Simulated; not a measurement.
# How the atoms sit in AlH₃

AlH₃, cubic, space group Pm3̄m (No. 221); a = 3.413 Å. Cell and atoms were relaxed with PBEsol.

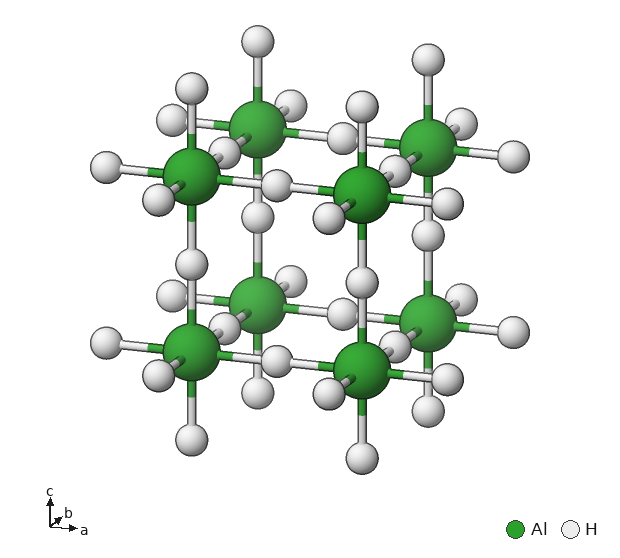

Atoms beyond the cell are drawn where they complete the neighbours of those inside.

**By how many H atoms is Al surrounded, and in which shape?** Six H, at the corners of a regular octahedron, 1.71 Å away.

**And seen from H: to which atoms is it bound?** To two Al.

**Which formula do these two numbers give?** Each Al has 6 bonds to H and each H has 2 to Al, so there are 6/2 = 3 H for each Al: AlH₃.

The structure was constructed for the calculation and doesn't come from an experiment.

Measured cost: 1.1 s on 4 threads of Arm Neoverse V2, shared host (cell relaxation, PBEsol, AlH3, 4 atoms, k-mesh 10×10×10, cutoff 420 eV).
